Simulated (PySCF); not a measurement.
C₃H₈GeN₂: excited-state calculation

The run: excited-state calculation of C₃H₈GeN₂, SMILES [GeH3][N]1CCC=N1. Method and program: TDDFT PBE0/def2-SVPD, vertical, gas phase, core orbitals frozen in the response (PySCF 2.14.0).

The geometry comes from this level: GFN2-xTB.

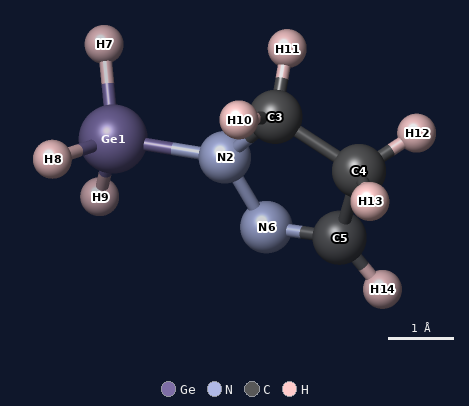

*The structure (ball-and-stick view, seen at a tilt; atoms are numbered from 1 in the order of the input). Sticks mark near contacts.*

**Input file**
```
{"job": {"kind": "uv", "xc": "PBE0", "basis": "def2-SVPD", "nstates": 6, "ntriplets": 2}, "charge": 0, "multiplicity": 1}
Ge     2.300825     0.140744    -0.306845
N      0.493812     0.061191    -0.246904
C     -0.378853    -0.773027     0.589262
C     -1.780021    -0.197507     0.337549
C     -1.446005     0.943292    -0.592803
N     -0.208810     1.034507    -0.862607
H      2.800251    -1.235959    -0.629877
H      2.860615     0.535353     1.034061
H      2.599052     1.136708    -1.362289
H     -0.076894    -0.693007     1.638806
H     -0.287749    -1.819148     0.282171
H     -2.449094    -0.914489    -0.142969
H     -2.262738     0.159124     1.249277
H     -2.165069     1.621746    -1.008997
```

The first line tells a small driver script what to run in PySCF; the rest is the geometry in Å.

Run on 1 CPU thread, shared host.

Command:
```bash
OMP_NUM_THREADS=1 python <driver script> task.json out
```

**Output**
```
coarse grid: 52976 points
cycle   1  E = -2304.6176573106  dE =  2.135e-01  |g| = 4.315e-01  |ddm| = 5.612e+00
cycle   2  E = -2304.6176327074  dE =  2.460e-05  |g| = 4.604e-01  |ddm| = 1.451e+00
cycle   3  E = -2304.6460314222  dE = -2.840e-02  |g| = 5.632e-02  |ddm| = 7.954e-01
cycle   4  E = -2304.6463151537  dE = -2.837e-04  |g| = 4.088e-02  |ddm| = 1.445e-01
cycle   5  E = -2304.6466846044  dE = -3.695e-04  |g| = 9.167e-03  |ddm| = 7.617e-02
cycle   6  E = -2304.6467041546  dE = -1.955e-05  |g| = 2.304e-03  |ddm| = 2.138e-02
cycle   7  E = -2304.6467053654  dE = -1.211e-06  |g| = 4.047e-04  |ddm| = 3.357e-03
final grid: 111624 points
cycle   8  E = -2304.6466870984  dE =  1.112e-08  |g| = 6.702e-04  |ddm| = 6.484e-03
cycle   9  E = -2304.6466869197  dE =  1.786e-07  |g| = 1.143e-03  |ddm| = 2.851e-03
cycle  10  E = -2304.6466871881  dE = -2.684e-07  |g| = 8.524e-05  |ddm| = 1.895e-03
cycle  11  E = -2304.6466871897  dE = -1.562e-09  |g| = 1.784e-05  |ddm| = 1.428e-04
cycle  12  E = -2304.6466871898  dE = -6.594e-11  |g| = 5.269e-06  |ddm| = 3.364e-05
```

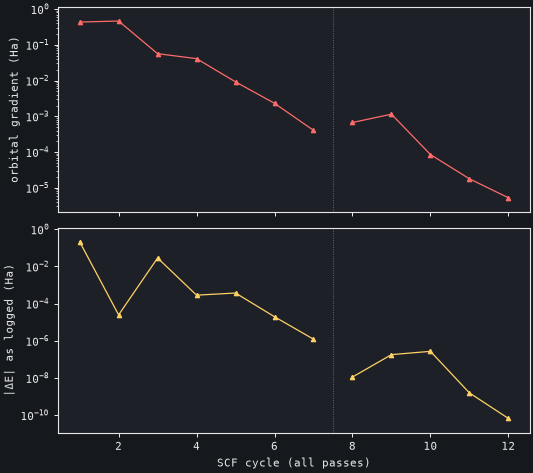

*Convergence of the self-consistent field: orbital gradient and size of the energy change against the SCF cycle. The dotted line marks the change from a coarse to the final integration grid.*

The first 7 cycles use a coarse grid, the final grid takes over at cycle 8, and the field converges after 12 cycles in all.

```
converged SCF energy = -2304.6466871898

Static polarisability (au): isotropic 79.238, principal 61.517 74.254 101.942

Singlet excitations
state   eV       nm        f      main configurations
  1   4.9550    250.2   0.00355   H->L 0.87
  2   5.3365    232.3   0.18215   H->L+1 0.86, H->L 0.09
  3   5.4729    226.5   0.02574   H->L+2 0.91
  4   5.7101    217.1   0.00231   H->L+3 0.94
  5   6.0801    203.9   0.00249   H->L+4 0.95
  6   6.3938    193.9   0.00119   H-1->L+1 0.88

Triplet excitations (Tamm-Dancoff, eV): 3.5108 4.8305
```

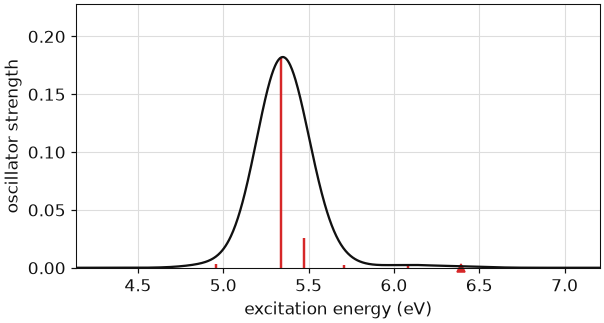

*Computed excitations as sticks (degenerate states added up, dark ones marked on the axis), with a Gaussian envelope of 0.35 eV full width at half maximum, scaled to the tallest.*

Of the 6 states the lowest lies at 4.96 eV (f = 0.004); the strongest line is at 5.34 eV, or 232 nm (f = 0.182).

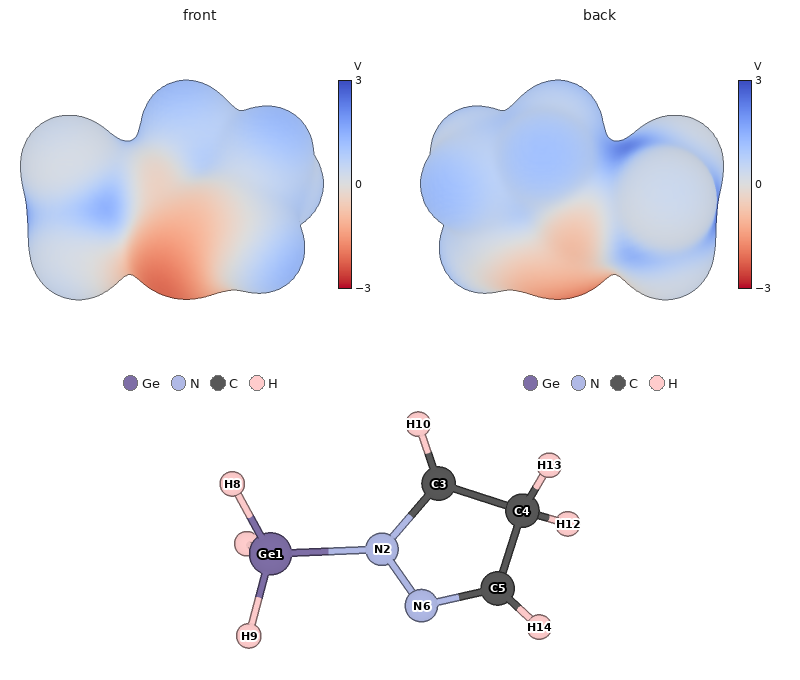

*The molecular electrostatic potential painted on the density surface at 0.004 e/bohr³, seen at a tilt and from behind; the colour scale runs from red (negative) to blue (positive). The bare structure is drawn below in the same view.*

A positive charge is drawn to the negative regions and a negative charge to the positive ones.

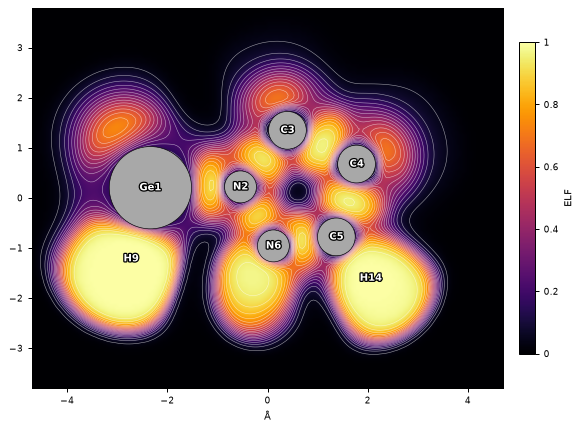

*ELF on the plane of atoms C3, C4 and C5. Grey discs, where drawn, cover atomic cores.*

The section cuts through Ge, N, C and H sites. C–N (1.27 Å): the ELF peaks at about 0.95 between the atoms (a multiple bond by its length, whose ELF region spreads away from the axis). N–N (1.35 Å): the ELF peaks at about 0.90 between the atoms (a shared electron pair). C–C (1.51 Å): the ELF peaks at about 0.95 between the atoms (a shared electron pair). Ge–N (1.81 Å): the ELF peaks at about 0.90 in the valence shell of N, 0.6 Å from its nucleus, and is about 0.50 at the midpoint. C–H (1.07 Å): the ELF climbs to about 1 towards the hydrogen, as it does in any bond to H (a covalent bond by its length).

**Key numbers**

| quantity | value |
| --- | --- |
| outcome | converged |
| total energy | −2304.646687 hartree |
| HOMO | −5.74 eV |
| LUMO | 0.41 eV |
| dipole moment | 1.94 D |
| mean polarisability | 79.24 a.u. |
| lowest singlet excitation | 4.96 eV |
| wall time | 35 s |
| peak memory | 0.84 GiB |

**Remarks**

Spin–orbit coupling is left out, which matters for the heavy atoms.

Hardware: one thread of Arm Neoverse V1. The machine was shared with other jobs.
